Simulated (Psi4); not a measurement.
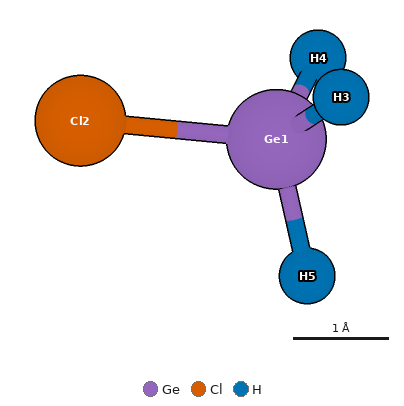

Fig. 1: The structure as given in the input (ball-and-stick view, seen at a tilt; atoms are numbered from 1 in the order of the input). Sticks mark near contacts.

Single-point calculation of GeH$_{3}$Cl (charge +1)

GeH$_{3}$Cl, charge +1, multiplicity 2, computed with M06-L/cc-pVTZ, UKS (Psi4 1.11).

The geometry is that of the parent species in another charge or spin state. The geometry comes from this level: GFN2-xTB.

### The input (input.json)
```
{
  "schema_name": "qcschema_input",
  "schema_version": 1,
  "molecule": {
    "schema_name": "qcschema_molecule",
    "schema_version": 2,
    "symbols": ["Ge", "Cl", "H", "H", "H"],
    "geometry": [-0.00175745, 0.00198421, -0.23663151, 0.0234893, -0.03564023, 3.70382541, 2.67343334, 0.01953977, -1.17306639, -1.35551945, 2.32946539, -1.12247842, -1.33964575, -2.31536804, -1.1716302],
    "molecular_charge": 1,
    "molecular_multiplicity": 2,
    "fix_symmetry": "c1",
    "fix_com": true,
    "fix_orientation": true
  },
  "driver": "energy",
  "model": {
    "method": "m06-l",
    "basis": "cc-pVTZ"
  },
  "keywords": {
    "reference": "uks",
    "puream": true,
    "e_convergence": 1e-09,
    "d_convergence": 1e-08,
    "scf_type": "pk",
    "dft_radial_points": 99,
    "dft_spherical_points": 590,
    "maxiter": 200,
    "scf_properties": ["MAYER_INDICES", "MULLIKEN_CHARGES", "DIPOLE"]
  }
}
```

Launched with:
```bash
psi4 --qcschema input.json -n 1 --memory 1600MB
```

### Output
```
Psi4 1.11 release

   => Loading Basis Set <=

    Name: CC-PVTZ
    Role: ORBITAL
    Keyword: BASIS

         ---------------------------------------------------------
                                   SCF
                              UKS Reference
                        1 Threads,   1525 MiB Core
         ---------------------------------------------------------

  ==> Geometry <==

    Molecular point group: c1
    Full point group: C1

    Geometry (in Bohr), charge = 1, multiplicity = 2:

       Center              X                  Y                   Z               Mass
    ------------   -----------------  -----------------  -----------------  -----------------
         GE          -0.001757450000     0.001984210000    -0.236631510000    73.921177761000
         CL           0.023489300000    -0.035640230000     3.703825410000    34.968852682000
         H            2.673433340000     0.019539770000    -1.173066390000     1.007825032230
         H           -1.355519450000     2.329465390000    -1.122478420000     1.007825032230
         H           -1.339645750000    -2.315368040000    -1.171630200000     1.007825032230

  Running in c1 symmetry.

  Rotational constants: A =      2.76946  B =      0.12068  C =      0.12068 [cm^-1]
  Rotational constants: A =  83026.43605  B =   3618.02986  C =   3617.94121 [MHz]
  Nuclear repulsion =  181.749033631868542

  Charge       = 1
  Multiplicity = 2
  Electrons    = 51
  Nalpha       = 26
  Nbeta        = 25

  ==> Algorithm <==

  SCF Algorithm Type is PK.
  DIIS enabled.
  MOM disabled.
  Fractional occupation disabled.
  Guess Type is SAD.
  Energy threshold   = 1.00e-09
  Density threshold  = 1.00e-08
  Integral threshold = 1.00e-12

  ==> Primary Basis <==

  Basis Set: CC-PVTZ
    Blend: CC-PVTZ
    Number of shells: 45
    Number of basis functions: 119
    Number of Cartesian functions: 133
    Spherical Harmonics?: true
    Max angular momentum: 3

  ==> DFT Potential <==

   => LibXC <=

    Version 7.1.2

   => Composite Functional: M06-L <=

    M06-L Meta-GGA XC Functional

    Deriv               =              1
    GGA                 =           TRUE
    Meta                =           TRUE

    Exchange Hybrid     =          FALSE
    MP2 Hybrid          =          FALSE

   => Exchange Functionals <=

    1.0000   XC_MGGA_X_M06_L

   => Correlation Functionals <=

    1.0000   XC_MGGA_C_M06_L

   => LibXC Density Thresholds  <==

    XC_MGGA_C_M06_L:  1.00E-12
    XC_MGGA_X_M06_L:  1.00E-15

   => Molecular Quadrature <=

    Radial Scheme          =       TREUTLER
    Pruning Scheme         =           NONE
    Nuclear Scheme         =       TREUTLER

    Blocking Scheme        =         OCTREE
    BS radius alpha        =              1
    Pruning alpha          =              1
    Radial Points          =             99
    Spherical Points       =            590
    Total Points           =         277403
    Total Blocks           =           2084
    Max Points             =            256
    Max Functions          =            119
    Weights Tolerance      =       1.00E-15

  ==> Integral Setup <==

  Using in-core PK algorithm.
   Calculation information:
      Number of atoms:                   5
      Number of AO shells:              45
      Number of primitives:            203
      Number of atomic orbitals:       133
      Number of basis functions:       119

      Integral cutoff                 1.00e-12
      Number of threads:                 1

  Performing in-core PK
  Using 50986740 doubles for integral storage.
  We computed 533425 shell quartets total.
  Whereas there are 536130 unique shell quartets.

  ==> DiskJK: Disk-Based J/K Matrices <==

    J tasked:                  Yes
    K tasked:                   No
    wK tasked:                  No
    Memory [MiB]:             1029
    Schwarz Cutoff:          1E-12

  Cached 5.3% of DFT collocation blocks in 0.113 [GiB].

  Minimum eigenvalue in the overlap matrix is 1.9622927818E-03.
  Reciprocal condition number of the overlap matrix is 3.8718927197E-04.
    Using symmetric orthogonalization.

  ==> Pre-Iterations <==

  SCF Guess: Superposition of Atomic Densities via on-the-fly atomic UHF (no occupation information).

   -------------------------
    Irrep   Nso     Nmo
   -------------------------
     A        119     119
   -------------------------
    Total     119     119
   -------------------------

  ==> Iterations <==

                        Total Energy        Delta E     RMS |[F,P]|

   @UKS iter SAD: -2535.97588033163220   -2.53598e+03   0.00000e+00
   @UKS iter   1: -2537.22619424258028   -1.25031e+00   1.92678e-02 DIIS/ADIIS
   @UKS iter   2: -2529.79071925698054    7.43547e+00   5.86021e-02 DIIS/ADIIS
   @UKS iter   3: -2538.28357724603029   -8.49286e+00   8.00024e-03 DIIS/ADIIS
   @UKS iter   4: -2538.38115990769711   -9.75827e-02   4.76870e-03 DIIS/ADIIS
   @UKS iter   5: -2538.61758507500326   -2.36425e-01   9.35203e-04 DIIS/ADIIS
   @UKS iter   6: -2538.60817690987869    9.40817e-03   1.27644e-03 DIIS/ADIIS
   @UKS iter   7: -2538.62549408996847   -1.73172e-02   5.84536e-04 DIIS/ADIIS
   @UKS iter   8: -2538.62438178893717    1.11230e-03   6.34805e-04 DIIS/ADIIS
   @UKS iter   9: -2538.62743017436651   -3.04839e-03   3.88233e-04 DIIS/ADIIS
   @UKS iter  10: -2538.62852578009006   -1.09561e-03   2.79055e-04 DIIS/ADIIS
   @UKS iter  11: -2538.62891293192615   -3.87152e-04   2.14646e-04 DIIS/ADIIS
   @UKS iter  12: -2538.62924318223486   -3.30250e-04   1.44888e-04 DIIS/ADIIS
   @UKS iter  13: -2538.62929860587110   -5.54236e-05   1.28704e-04 DIIS/ADIIS
   @UKS iter  14: -2538.62937539780796   -7.67919e-05   1.02010e-04 DIIS/ADIIS
   @UKS iter  15: -2538.62939058285701   -1.51850e-05   9.90053e-05 DIIS
   @UKS iter  16: -2538.62943744971926   -4.68669e-05   8.35576e-05 DIIS
   @UKS iter  17: -2538.62947239555660   -3.49458e-05   6.75336e-05 DIIS
   @UKS iter  18: -2538.62951692014076   -4.45246e-05   3.92910e-05 DIIS
   @UKS iter  19: -2538.62953905706354   -2.21369e-05   8.68070e-06 DIIS
   @UKS iter  20: -2538.62953812555770    9.31506e-07   1.11472e-05 DIIS
   @UKS iter  21: -2538.62953989363177   -1.76807e-06   1.69545e-06 DIIS
   @UKS iter  22: -2538.62953993120846   -3.75767e-08   2.85832e-07 DIIS
   @UKS iter  23: -2538.62953993128622   -7.77618e-11   2.69509e-07 DIIS
   @UKS iter  24: -2538.62953993226256   -9.76343e-10   4.21759e-08 DIIS
   @UKS iter  25: -2538.62953993227393   -1.13687e-11   2.19918e-08 DIIS
   @UKS iter  26: -2538.62953993228030   -6.36646e-12   4.74699e-09 DIIS
  Energy and wave function converged.

  ==> Post-Iterations <==

   Electrons on quadrature grid:
      Nalpha   =   25.9999998189 ; deviation = -1.811e-07
      Nbeta    =   24.9999998397 ; deviation = -1.603e-07
      Ntotal   =   50.9999996586 ; deviation = -3.414e-07

   @Spin Contamination Metric:   5.044926581E-03
   @S^2 Expected:                7.500000000E-01
   @S^2 Observed:                7.550449266E-01
   @S   Expected:                5.000000000E-01
   @S   Observed:                5.000000000E-01

    Orbital Energies [Eh]
    ---------------------

    Alpha Occupied:

       1A   -398.346008     2A   -101.501575     3A    -49.948281
       4A    -44.367741     5A    -44.366729     6A    -44.365352
       7A     -9.714159     8A     -7.425675     9A     -7.417807
      10A     -7.410848    11A     -6.492373    12A     -4.616925
      13A     -4.613252    14A     -4.608891    15A     -1.408873
      16A     -1.406871    17A     -1.402664    18A     -1.400479
      19A     -1.399970    20A     -1.088714    21A     -0.789660
      22A     -0.638372    23A     -0.626745    24A     -0.603090
      25A     -0.575841    26A     -0.544721

    Alpha Virtual:

      27A     -0.246330    28A     -0.182007    29A     -0.171530
      30A     -0.168482    31A     -0.048143    32A     -0.045014
      33A     -0.041003    34A     -0.019159    35A     -0.007399
      36A     -0.007303    37A      0.076083    38A      0.082639
      39A      0.087959    40A      0.128876    41A      0.130866
      42A      0.172430    43A      0.183647    44A      0.189666
      45A      0.279394    46A      0.296383    47A      0.308900
      48A      0.339007    49A      0.355555    50A      0.363987
      51A      0.378650    52A      0.532048    53A      0.537977
      54A      0.571537    55A      0.721203    56A      0.755304
      57A      0.774030    58A      0.840293    59A      0.841045
      60A      0.880647    61A      0.891433    62A      0.893099
      63A      0.960195    64A      1.056457    65A      1.058911
      66A      1.074031    67A      1.087802    68A      1.093804
      69A      1.106570    70A      1.187887    71A      1.247053
      72A      1.257565    73A      1.526551    74A      1.536624
      75A      1.542063    76A      1.676280    77A      1.678656
      78A      1.757107    79A      1.781662    80A      1.805959
      81A      1.812036    82A      1.814744    83A      1.893078
      84A      1.895654    85A      2.037944    86A      2.076688
      87A      2.097114    88A      2.206000    89A      2.208289
      90A      2.236807    91A      2.585436    92A      2.619394
      93A      2.767434    94A      3.005813    95A      3.067420
      96A      3.095080    97A      3.232391    98A      3.248158
      99A      3.253358   100A      3.381253   101A      3.413316
     102A      3.433710   103A      3.548623   104A      3.551895
     105A      3.585748   106A      3.621368   107A      3.736278
     108A      3.748387   109A      3.784054   110A      3.829404
     111A      3.964101   112A      3.977273   113A      3.990787
     114A      4.135929   115A      4.136564   116A      4.608131
     117A      4.646025   118A      4.709224   119A      4.763715

    Beta Occupied:

       1A   -398.345908     2A   -101.497010     3A    -49.947893
       4A    -44.367418     5A    -44.366100     6A    -44.365157
       7A     -9.711823     8A     -7.415731     9A     -7.414927
      10A     -7.408182    11A     -6.491829    12A     -4.616474
      13A     -4.612380    14A     -4.608554    15A     -1.408079
      16A     -1.405701    17A     -1.402469    18A     -1.399811
      19A     -1.399148    20A     -1.056401    21A     -0.774473
      22A     -0.616457    23A     -0.591877    24A     -0.591240
      25A     -0.531371

    Beta Virtual:

      26A     -0.528296    27A     -0.239564    28A     -0.167852
      29A     -0.166487    30A     -0.161754    31A     -0.040456
      32A     -0.038971    33A     -0.038257    34A     -0.010163
      35A     -0.004096    36A     -0.003195    37A      0.082206
      38A      0.091884    39A      0.093677    40A      0.149914
      41A      0.159201    42A      0.184385    43A      0.193385
      44A      0.197589    45A      0.300632    46A      0.302343
      47A      0.313652    48A      0.351731    49A      0.373175
      50A      0.375543    51A      0.397828    52A      0.552046
      53A      0.554191    54A      0.585772    55A      0.733229
      56A      0.774868    57A      0.778724    58A      0.845043
      59A      0.848536    60A      0.894938    61A      0.900579
      62A      0.902823    63A      0.966156    64A      1.063350
      65A      1.065117    66A      1.090348    67A      1.091209
      68A      1.103430    69A      1.117805    70A      1.198976
      71A      1.258371    72A      1.262176    73A      1.538709
      74A      1.552167    75A      1.553577    76A      1.698756
      77A      1.699465    78A      1.781030    79A      1.782780
      80A      1.816018    81A      1.848874    82A      1.858613
      83A      1.918041    84A      1.924895    85A      2.072632
      86A      2.073796    87A      2.109578    88A      2.228924
      89A      2.237814    90A      2.237964    91A      2.638526
      92A      2.640998    93A      2.785161    94A      3.055214
      95A      3.128242    96A      3.128614    97A      3.282576
      98A      3.283346    99A      3.291202   100A      3.415997
     101A      3.465671   102A      3.466931   103A      3.599010
     104A      3.612453   105A      3.613223   106A      3.642072
     107A      3.797832   108A      3.798761   109A      3.835231
     110A      3.875209   111A      4.014560   112A      4.025584
     113A      4.030863   114A      4.174305   115A      4.182698
     116A      4.676691   117A      4.686540   118A      4.721708
     119A      4.811211

    Final Occupation by Irrep:
              A
    DOCC [    25 ]
    SOCC [     1 ]
    NA   [    26 ]
    NB   [    25 ]

  @UKS Final Energy: -2538.62953993228030

   => Energetics <=

    Nuclear Repulsion Energy =            181.7490336318685422
    One-Electron Energy =               -3880.7870126482966953
    Two-Electron Energy =                1268.5598020209222341
    DFT Exchange-Correlation Energy =    -108.1513629367748024
    Empirical Dispersion Energy =           0.0000000000000000
    VV10 Nonlocal Energy =                  0.0000000000000000
    Total Energy =                      -2538.6295399322802950

  UHF NO Occupations:
  HONO-2 :   24  A 1.9996029
  HONO-1 :   25  A 1.9984709
  HONO-0 :   26  A 1.0000000
  LUNO+0 :   27  A 0.0015291
  LUNO+1 :   28  A 0.0003971
  LUNO+2 :   29  A 0.0001883
  LUNO+3 :   30  A 0.0001696

Computation Completed

Properties will be evaluated at   0.000000,   0.000000,   0.000000 [a0]

Properties computed using the SCF density matrix

 Multipole Moments:

 ------------------------------------------------------------------------------------
     Multipole            Electronic (a.u.)      Nuclear  (a.u.)        Total (a.u.)
 ------------------------------------------------------------------------------------

 L = 1.  Multiply by 2.5417464519 to convert [e a0] to [Debye]
 Dipole X            :         -0.4163038            0.3213478           -0.0949560
 Dipole Y            :          0.6764888           -0.5087521            0.1677367
 Dipole Z            :        -51.2070521           51.9256486            0.7185965
 Magnitude           :                                                    0.7439981

 ------------------------------------------------------------------------------------
  Mulliken Charges: (a.u.)
   Center  Symbol    Alpha    Beta     Spin     Total
       1    GE    15.74853 15.71890  0.02963  0.53257
       2    CL     8.70437  8.09427  0.61010  0.20136
       3     H     0.49355  0.43293  0.06062  0.07351
       4     H     0.56089  0.31964  0.24125  0.11946
       5     H     0.49265  0.43425  0.05840  0.07309

   Total alpha = 26.00000, Total beta = 25.00000, Total charge =  1.00000

  Mayer Bond Indices:

  Total Bond Index:
  Irrep: 1 Size: 5 x 5

                 1                   2                   3                   4                   5

    1     0.00000000000000     1.11899864091783     0.90883955187680     0.76438876900665     0.91059650804266
    2     1.11899864091783     0.00000000000000     0.05999361762712     0.15637877056966     0.05873780397539
    3     0.90883955187680     0.05999361762712     0.00000000000000     0.00924607987261     0.02644377043791
    4     0.76438876900665     0.15637877056966     0.00924607987261     0.00000000000000     0.00910812415735
    5     0.91059650804266     0.05873780397539     0.02644377043791     0.00910812415735     0.00000000000000

  Alpha Contribution:
  Irrep: 1 Size: 5 x 5

                 1                   2                   3                   4                   5

    1     0.00000000000000     0.44598661859201     0.48301374190898     0.47560046469519     0.48297798674067
    2     0.44598661859201     0.00000000000000     0.00943851704154     0.01018989070427     0.00942991093022
    3     0.48301374190898     0.00943851704154     0.00000000000000     0.00772544577169     0.00769875473767
    4     0.47560046469519     0.01018989070427     0.00772544577169     0.00000000000000     0.00773336858183
    5     0.48297798674067     0.00942991093022     0.00769875473767     0.00773336858183     0.00000000000000

  Beta Contribution:
  Irrep: 1 Size: 5 x 5

                 1                   2                   3                   4                   5

    1     0.00000000000000     0.67301202232582     0.42582580996782     0.28878830431146     0.42761852130199
    2     0.67301202232582     0.00000000000000     0.05055510058559     0.14618887986539     0.04930789304516
    3     0.42582580996782     0.05055510058559     0.00000000000000     0.00152063410091     0.01874501570023
    4     0.28878830431146     0.14618887986539     0.00152063410091     0.00000000000000     0.00137475557552
    5     0.42761852130199     0.04930789304516     0.01874501570023     0.00137475557552     0.00000000000000

  Atomic Valences:

 #  #
 Irrep: 1
      1:    3.702823469843934
      2:    1.394108833089996
      3:    1.004523019814435
      4:    0.939121743606274
      5:    1.004886206613308

	total time  =        133 seconds =       2.22 minutes

    Psi4 run time: 0:02:13.05
```

### File result.json
```
{
 "driver": "energy",
 "model": {
  "method": "m06-l",
  "basis": "cc-pVTZ"
 },
 "success": true,
 "return_result": -2538.6295399322803,
 "properties": {
  "calcinfo_nbasis": 119,
  "calcinfo_nmo": 119,
  "calcinfo_nalpha": 26,
  "calcinfo_nbeta": 25,
  "calcinfo_natom": 5,
  "nuclear_repulsion_energy": 181.74903363186854,
  "return_energy": -2538.6295399322803,
  "scf_one_electron_energy": -3880.7870126482967,
  "scf_two_electron_energy": 1268.5598020209222,
  "scf_xc_energy": -108.1513629367748,
  "scf_dipole_moment": [-0.09495599453306869, 0.1677367075452212, 0.718596501799631],
  "scf_total_energy": -2538.6295399322803,
  "scf_iterations": 26
 }
}
```

### Key numbers

```tsv
quantity	value
outcome	converged
total energy	−2538.629540 hartree
basis functions	119
⟨S²⟩	0.755
hardware	1 thread of Intel Xeon (Sapphire Rapids), 12 GiB of memory available, shared host
wall time	2.2 min
peak memory	1.5 GiB
```
